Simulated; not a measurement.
# SiC/TaC: a contact from a semiconductor to a metal, part 5 of 5

Aim: where the metal's Fermi level sits in the semiconductor's gap in SiC/TaC, and what the stack passes. The semiconductor is SiC zinc blende(111), undoped, with its far face capped by hydrogen, and the metal is TaC rock salt(111), in direct contact. After relaxation the nearest pair at the metal is Ta–Si at 3.00 Å, at a slant. The common net has a side of 3.097 Å, which strains the semiconductor by +0.0 % and the metal by -2.2 %, against typed lattice constants near PBE's. The first steps treat the bulk crystals alone.

PBE DFT, plane waves, PAW files (the session's first sound run).

So far. Step 6 (The contact's transmission, atomic planes in the …): The semiconductor's channels close between -0.85 and +0.60 eV. In the worse lead the potential repeats within 13 meV, which the program lets pass. At one or more of this run's solves the program warned of density in the dipole ramp over its bound, where dipole, forces and levels can be off.

## Step 7: A repeat with changed settings

This step: PBE DFT, plane waves, PAW files; ballistic transmission by layer matching between semi-infinite leads; changed: output.transmission.e_range = [-3, 3], output.transmission.de = 0.02.

System of this step: SiC/TaC. The cell holds 34 atoms: 16 C, 10 Si, 7 Ta and 1 H. Cell: a = 3.097 Å, b = 3.097 Å, c = 56.638 Å, α = 90.0°, β = 90.0°, γ = 120.0°. Regions: left electrode, 14 atoms (7 C and 7 Si); barrier, 6 atoms (3 C and 3 Si); right electrode, 13 atoms (7 Ta and 6 C). Vacuum lies along c.

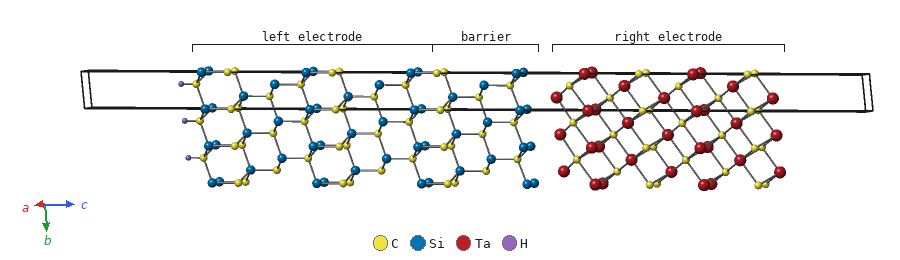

The cell of this step (carbon yellow, silicon blue, tantalum red, hydrogen purple). Bonds to atoms that aren't drawn are left out. 1×3×1 cells are drawn. Some periodic images of atoms are drawn too.

This run repeats an earlier one, its twin (the mis run, 6 atomic planes between the electrodes), with two settings changed (output.transmission.e_range, output.transmission.de; files written aside). It is meant to test what the energy window and step decide. Where the input is shown as a difference, that is against the step before, not the twin.

Contents of input.yaml:

```yaml
crystal:
  lattice:
    - [3.097, 0.0, 0.0]
    - [-1.5485, 2.6820806755, 0.0]
    - [0.0, 0.0, 56.6377765284]
  atoms:
    - { symbol: C, position: [0.66666667, 0.33333333, 0.1430140888] }
    - { symbol: Si, position: [0.0, 0.0, 0.1541746493] }
    - { symbol: C, position: [0.0, 0.0, 0.1876604818] }
    - { symbol: Si, position: [0.33333333, 0.66666667, 0.1988210423] }
    - { symbol: C, position: [0.33333333, 0.66666667, 0.2323068748] }
    - { symbol: Si, position: [0.66666667, 0.33333333, 0.2434674354] }
    - { symbol: C, position: [0.66666667, 0.33333333, 0.2769532678] }
    - { symbol: Si, position: [0.0, 0.0, 0.2881138284] }
    - { symbol: C, position: [0.0, 0.0, 0.3215996609] }
    - { symbol: Si, position: [0.33333333, 0.66666667, 0.3327602214] }
    - { symbol: C, position: [0.33333333, 0.66666667, 0.3662460539] }
    - { symbol: Si, position: [0.66666667, 0.33333333, 0.3774066144] }
    - { symbol: C, position: [0.66666667, 0.33333333, 0.4108819484] }
    - { symbol: Si, position: [0.0, 0.0, 0.4220460832] }
    - { symbol: C, position: [0.0, 0.0, 0.4555327198] }
    - { symbol: Si, position: [0.33333333, 0.66666667, 0.4666899015] }
    - { symbol: C, position: [0.33333333, 0.66666667, 0.5001935055] }
    - { symbol: Si, position: [0.66666667, 0.33333333, 0.5113039541] }
    - { symbol: C, position: [0.66666667, 0.33333333, 0.5448718062] }
    - { symbol: Si, position: [0.0, 0.0, 0.5571905126] }
    - { symbol: Ta, position: [0.33333333, 0.66666667, 0.5997261824] }
    - { symbol: C, position: [0.66666667, 0.33333333, 0.6210531357] }
    - { symbol: Ta, position: [0.0, 0.0, 0.6446928594] }
    - { symbol: C, position: [0.33333333, 0.66666667, 0.6678643313] }
    - { symbol: Ta, position: [0.66666667, 0.33333333, 0.6910358031] }
    - { symbol: C, position: [0.0, 0.0, 0.7142072749] }
    - { symbol: Ta, position: [0.33333333, 0.66666667, 0.7373787467] }
    - { symbol: C, position: [0.66666667, 0.33333333, 0.7605502185] }
    - { symbol: Ta, position: [0.0, 0.0, 0.7837216903] }
    - { symbol: C, position: [0.33333333, 0.66666667, 0.8068931622] }
    - { symbol: Ta, position: [0.66666667, 0.33333333, 0.830064634] }
    - { symbol: C, position: [0.0, 0.0, 0.8532361058] }
    - { symbol: Ta, position: [0.33333333, 0.66666667, 0.8764075776] }
    - { symbol: H, position: [0.66666667, 0.33333333, 0.1235924224] }
kpoints:
  mp_grid: { grid: [12, 12, 1] }
scf:
  occupations: { method: fermi_dirac, width: 0.1 }
  max_iter: 150
hamiltonian:
  xc: pbe
efield:
  axis: 3
  dipole_correction: true
output:
  transmission:
    kmesh: [18, 18]
    e_range: [-3, 3]
    de: 0.02
    leads: [[5, 7], [26, 28]]
  dos: { projected: true, e_range: [-6, 5], de: 0.05 }
  write_potential: true
  write_density: true
  volumetric_format: npy
```

The run is started by

```
$ dft run input.yaml --threads 4 --pin off --max-ram 10240MiB --backend cpu --events-out ev --progress --plain --runs-dir out
```

Numbers of over 12 decimals in the logs are rounded to 6 here.

The program printed:

```text
[...]
Crystal: 34 atoms, lattice volume = 470.456 Å³
Basis set: ecut = 420 eV, 9177 PW (Γ)
Bands: 132, of which v1, the nominal top of the filled ones, is band 98 counted from 1 (97 counted from 0)
Symmetry: 6 space group operations
[...]
k-points: 19 of 144 (time reversal used)
[...]
SCF iter   1: F=—  HF=-79924.278591 eV  |F-HF|=—  |Δ(HF+E_count)|=         —  Δρ=4.61e-3  dr2=5.05e0  ethr=1.77e-3  p=-0.099 e·Å  D=-3.82e-2 V/Å  ΔV_dip=2.16 eV  dr2_dipole=1.49e0  V_vac-E_F(+/−)=5.11/2.97 eV  ⟨swp⟩=10.2  Hψ=14016  notcnv=0  defer=150
[...]
SCF iter  17: F=-79924.203627 eV  HF=-79924.203627 eV  |F-HF|=7.32e-8  |Δ(HF+E_count)|=   6.53e-8  Δρ=2.65e-6  dr2=9.52e-8  ethr=5.10e-11  p=-0.063 e·Å  D=-2.44e-2 V/Å  ΔV_dip=1.38 eV  dr2_dipole=7.01e-9  V_vac-E_F(+/−)=4.82/3.46 eV  ⟨swp⟩=19.3  Hψ=12547  notcnv=0
[...]
SCF 1 converged in 17 iterations: F = -79924.203627 eV  dr2 = 9.52e-8
[...]
transmission: 184 of 1776 steps passed
transmission: 360 of 1776 steps passed
[...]
transmission: 1776 of 1776 steps passed
[...]
Second SCF, for the conductance: iteration 1, dr2 3.480e-1 eV
Second SCF, for the conductance: iteration 2, dr2 2.328e-2 eV
Second SCF, for the conductance: iteration 3, dr2 1.303e-3 eV
Second SCF, for the conductance: iteration 4, dr2 3.842e-4 eV
Second SCF, for the conductance: iteration 5, dr2 1.378e-4 eV
Second SCF, for the conductance: iteration 6, dr2 4.548e-5 eV
Second SCF, for the conductance: iteration 7, dr2 1.926e-5 eV
Second SCF, for the conductance: iteration 8, dr2 3.806e-6 eV
Second SCF, for the conductance: iteration 9, dr2 8.043e-7 eV
Second SCF, for the conductance: iteration 10, dr2 1.292e-7 eV
Second SCF, for the conductance: iteration 11, dr2 5.838e-8 eV
Second SCF, for the conductance: iteration 12, dr2 1.628e-8 eV
Second SCF, for the conductance: iteration 13, dr2 4.488e-9 eV
transmission: 184 of 1776 steps passed
transmission: 360 of 1776 steps passed
[...]
transmission: 1776 of 1776 steps passed
SCF converged after 17 iterations
Free energy (F): -79924.203627 eV
[...]
Internal energy: -79924.000080 eV  (E = F + TS)
E sigma→0 (E₀):  -79924.101853 eV
Entropy (-TS):   -0.203547 eV (-5.987 meV/atom)
Fermi energy:    9.957809 eV
Dipole field:    D = -0.024465 V/Å  (p = -0.063608 e·Å, saw-weighted, corrected)
Work function:   Φ+ = 4.8173 eV (in doubt: plateau slope 1.4e-1 eV/Å)   Φ− = 3.4533 eV
[...]
--- Band table (eV; the first three rows and the last of 19) ---
  k-point 0: bands = [... 94 lower, 9.2564, 9.2947, 9.3343, 9.6031, 9.6031, 9.8848, 10.0976, 10.0976, ... 30 higher]
  k-point 1: bands = [... 94 lower, 9.1822, 9.1869, 9.2478, 9.4272, 9.6829, 9.8358, 10.1971, 10.3321, ... 30 higher]
  k-point 2: bands = [... 94 lower, 8.8869, 8.9796, 9.2818, 9.6725, 9.7160, 10.1128, 10.1284, 10.6259, ... 30 higher]
  k-point 18: bands = [... 94 lower, 9.3100, 9.5980, 10.7889, 10.8419, 10.8829, 10.9769, 11.1662, 11.2899, ... 30 higher]
--- Transmission ---
  basis      : 73 plane waves across, 48 finite elements along
  points     : 37, standing for a mesh of 18 x 18
  filling    : by a second SCF (13 iterations) under fermi_dirac of width 0.025852 eV on a mesh of 36 x 36 x 3, whose Fermi level is 10.001017 eV; it warned of vacuum_density_over_bound
[...]
filled         : 115.6 meV over the level at which it is neutral
    channels       : 0.000000e0 a spin
    conductance    : 5.6523e3 S/m² at 300 K; may be off by some 0.0 % by where its bands' edges are placed, 275.8 % from the k-mesh, 98.1 % from the distance to neutral
    slowest decay  : 0.1858 /Å at (0.5000, 0.0000)
[...]
filled         : 12.4 meV over the level at which it is neutral
    channels       : 1.203704e0 a spin
[...]
slowest decay  : 0.3051 /Å at (0.3333, 0.3333)
  junction   : crystal 0 to crystal 1, 19.48 to 41.64 Å
    transmission   : 0.000000e0 a spin
    conductance    : 1.3944e2 S/m² at 300 K (1.0931e1 on every other point, 1.3950e2 on every other energy)
    error estimate : 0.0 % from the energy spacing and 0.0 % from band edges of the leads and from resonances (wavevectors taken as independent; lower de), 275.0 % from the k-mesh, 38.5 % from the steps of its leads' Hamiltonians or their offsets (lay more layers), 96.9 % from the distance to neutral
    resistance     : 7.0831e9 Ω µm² beyond half of each lead's own
```

Elapsed: 38 min, on 4 threads of Arm Neoverse V1, shared host; peak memory 9.3 GiB.

Numbers from this step:

```yaml
free_energy: -79924.2036 eV
fermi_energy: 9.958 eV
potential_step_in_the_lower_lead: 2.6 meV
ballistic_conductance_of_the_lower_lead: 5652 S/m²
potential_step_in_the_upper_lead: 7.2 meV
ballistic_conductance_of_the_upper_lead: 1.13e15 S/m²
junction_conductance: 139.4 S/m²
error_estimates_by_source_in_the_log_s_order: 0, 0, 275, 38.5, 96.9 %
resistance_area_product_beyond_the_leads: 7.08e9 Ω um²
```

One spin. The transmission, zone mean by energy, zero at the Fermi level of the second SCF:

```tsv
energy (eV)	transmission, zone mean
-3.0000	0.127
-2.7600	0.0891
-2.5000	0.0528
-2.2600	0.0368
-2.0000	0.0525
-1.8600	0.113
-1.7600	0.0977
-1.5000	0.209
-1.2600	0.155
-1.0000	0.0300
-0.7600	0
-0.5000	0
-0.2600	0
0.0000	0
0.2400	0
0.5000	0
0.7400	0.00141
1.0000	0.00287
1.2400	0.00623
1.5000	0.0121
1.7400	0.0374
2.0000	0.0726
2.2400	0.110
2.5000	0.144
2.7400	0.159
3.0000	0.232
```

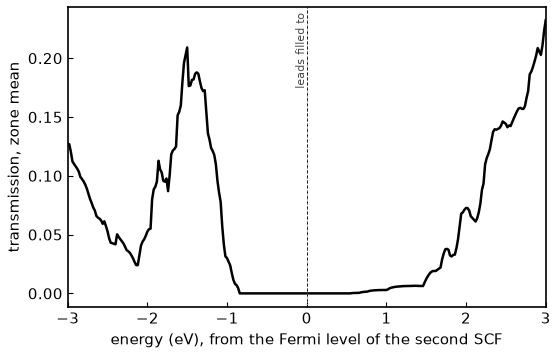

Transmission, zone mean against energy.

One spin. The open channels, zone mean by energy, zero at the Fermi level of the second SCF:

```tsv
energy (eV)	lower lead	upper lead
-3.000	1.67	0.759
-2.500	1.58	0.481
-2.000	1.26	0.333
-1.500	0.620	0.627
-1.000	0.157	0.861
-0.500	0	1.06
0.000	0	1.20
0.500	0	1.43
1.000	0.0648	1.65
1.500	0.213	1.67
2.000	0.343	2.10
2.500	0.565	2.18
3.000	0.769	1.76
```

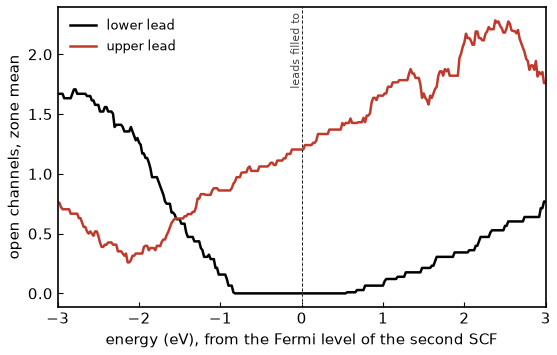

Open channels, zone mean, plotted against energy.

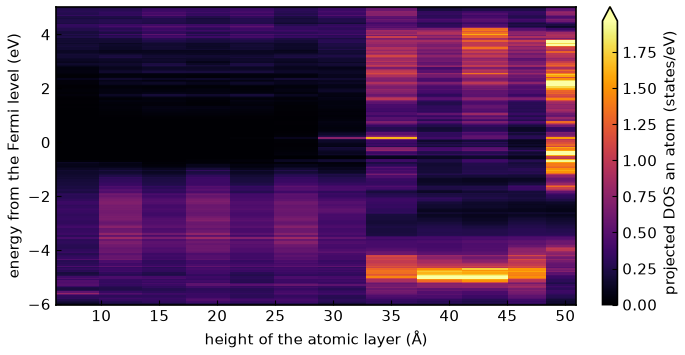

Projected DOS an atom over height of the atomic layer and energy from the Fermi level. Layers: H C Si C Si C Si C Si C Si C Si C Si C Si C Si C Si Ta C Ta C Ta C Ta C Ta C Ta C Ta; projections on atoms miss part of the total, and the computed bands can run out at the top of the range; a column is the mean of 3 neighbouring layers, the last of those left over.

At one or more of this run's solves the program warned of density in the dipole ramp over its bound, where dipole, forces and levels can be off.

## Step 8: Results

| Property | Result |
| --- | --- |
| valence edge of the semiconductor lead against the Fermi level, 6 planes | -0.80 eV |
| conduction edge of the semiconductor lead against the Fermi level, 6 planes | +0.65 eV |
| valence edge of the semiconductor lead against the Fermi level, 10 planes | -0.85 eV |
| conduction edge of the semiconductor lead against the Fermi level, 10 planes | +0.60 eV |

**Reading.** The metal's Fermi level lies in the gap of the semiconductor, 0.65 eV under the first conduction channel and 0.80 eV over the last valence one, as read in the lead, away from the contact; bands can bend on the way there. The edges are read from the typed mesh and energy grid, to 0.05 eV at best. Adding 4 atomic planes to the layer under the metal moves the conduction edge by -0.05 eV, about one grid step or less. The semiconductor is undoped and only a few nanometres thick, with its far face capped by hydrogen. A semilocal functional narrows gaps, and the two barriers add up to the gap, so their sum is too small. No spin-orbit coupling, phonons, disorder or image charges enter; the interfaces are ordered, one cell wide and lattice-matched by strain. Semilocal gaps are too small, which can bring a band edge of the barrier nearer to the Fermi level than it is.

[Logs are printed without paths, hosts, clocks, repeated set-up lines and the standing remarks that a program may print on its own settings, such as how far it seeks lower states.]

[Hosts, paths, dates, database ids (printed as entryN), source tags and the programs' standing remarks are cut or masked in the printed files.]
